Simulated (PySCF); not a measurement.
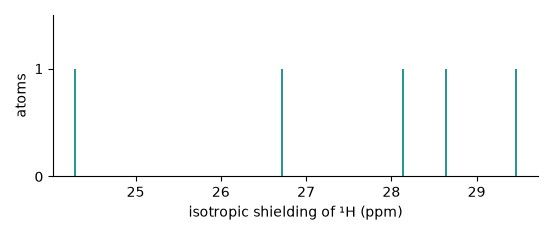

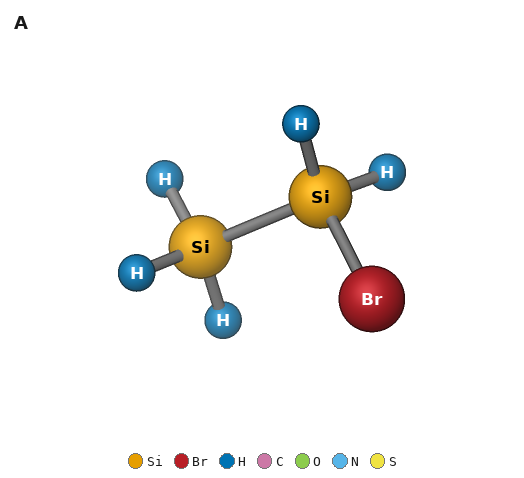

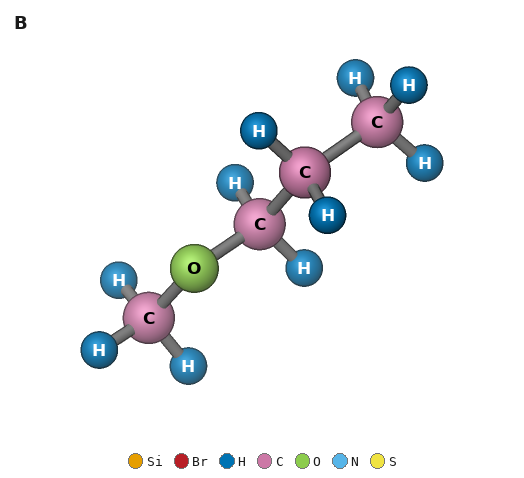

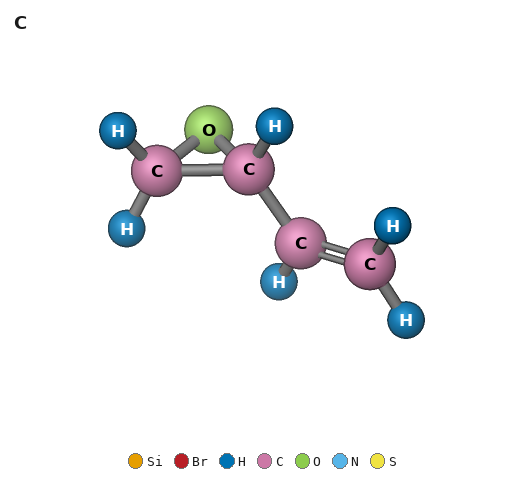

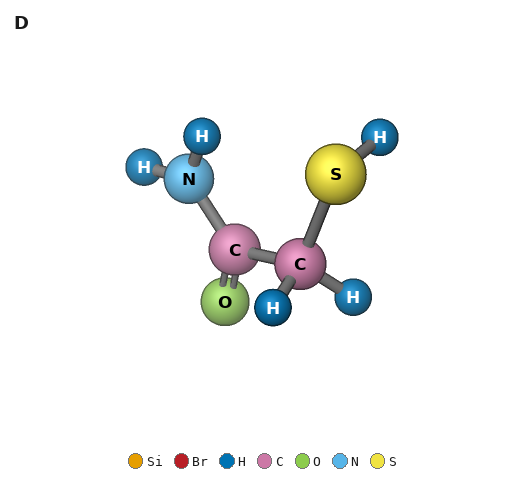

The sticks are computed shieldings of one of the molecules, for one fixed geometry (PBE0-D3(BJ)/def2-SVP) with near-equal lines merged to their mean. Low shielding means a high chemical shift. Method: GIAO B3LYP/pcSseg-2 NMR shielding, non-relativistic, gas phase (PySCF 2.14.0).

**Match the spectrum to a structure.**

D, `NC(=O)CS`. Its 5 H atoms give lines at 24.29, 26.72, 28.14, 28.64, 29.46 ppm.

Cost: 4 timed runs behind this (B3LYP/pcSseg-2 NMR shielding; inputs of 8 to 15 atoms) took 17 to 35 s of wall time each, on one thread (processor not recorded).
